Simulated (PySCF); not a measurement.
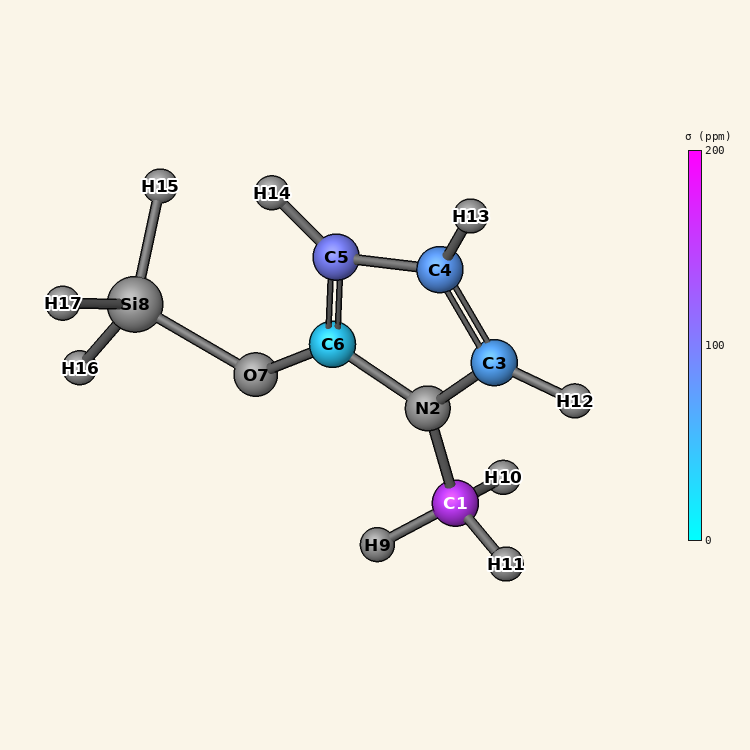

Atoms are coloured by their isotropic NMR shieldings (C only, the others grey). The geometry was computed by an optimisation with PBE0-D3(BJ)/def2-SVP. No frequency run is at hand to confirm it as a minimum. Level of theory: GIAO PBE0/pcSseg-1 NMR shielding, non-relativistic, IEF-PCM chloroform (PySCF 2.14.0).

Give the isotropic NMR shieldings of the C atoms atom by atom.

| atom | σ (ppm) |
| --- | --- |
| C1 | 154.0 |
| C3 | 67.7 |
| C4 | 74.8 |
| C5 | 97.3 |
| C6 | 36.2 |

Time and hardware: the PBE0/pcSseg-1 NMR shielding run behind this (17 atoms in its input) took 86 s (wall time) on one thread (processor not recorded).
